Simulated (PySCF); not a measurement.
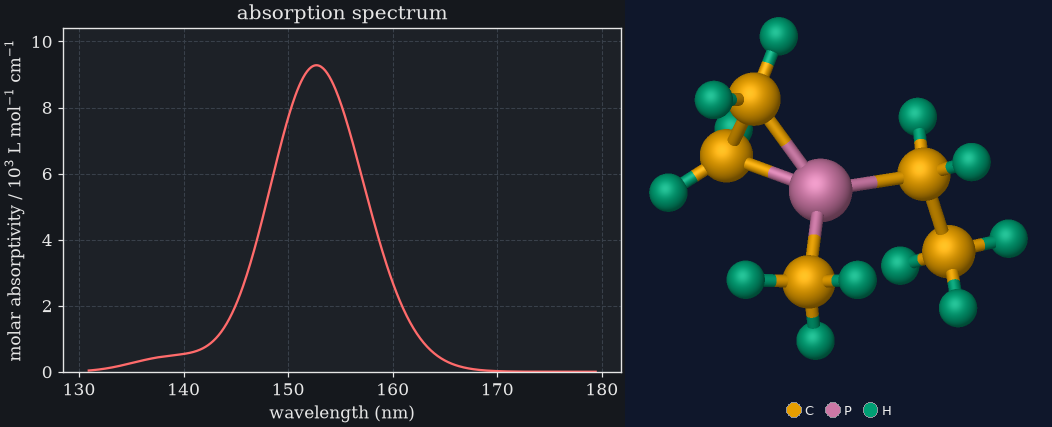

Computed absorption of C₅H₁₂P⁺, SMILES CC[P+]1(C)CC1. Vertical TDDFT excitations, PBE0/def2-SVPD, PySCF, at a GFN2-xTB geometry (no frequency check), gas phase. The lowest 6 singlet states are shown; each is broadened by a Gaussian of 1/e half-width 0.33 eV.

Q: Where is the maximum of the broadened curve, and how high is it?

A: At about 8.1 eV (153 nm), with ε near 9300 L mol⁻¹ cm⁻¹.

Q: Which of the computed transitions is the brightest, and what character does the calculation give it?

A: S1 at 8.11 eV (153 nm), f = 0.174, mainly HOMO → LUMO (81 %) (S2 lies within 0.06 eV, too close to order).

Q: List the transitions behind the spectrum.

A:
```csv
state,E (eV),λ (nm),f,main character
S1,8.11,153,0.174,HOMO → LUMO (81 %)
S2,8.16,152,0.012,HOMO−1 → LUMO (55 %)
S3,8.38,148,0.005,HOMO → LUMO+1 (61 %)
S4,8.46,147,0.003,HOMO → LUMO+2 (93 %)
S5,8.79,141,0.002,HOMO−2 → LUMO (82 %)
S6,8.97,138,0.007,HOMO → LUMO+3 (84 %)
```

Known limits of this run: the tight-binding geometry is rougher than a DFT one and adds to the error; one conformer of a flexible molecule; core orbitals are frozen in the response.

Run time: the TDDFT PBE0/def2-SVPD run behind this (18 atoms in its input) took 42 s (wall time) on one thread of Arm Neoverse V1, with a peak memory of 0.85 GiB. The host was shared with other jobs.
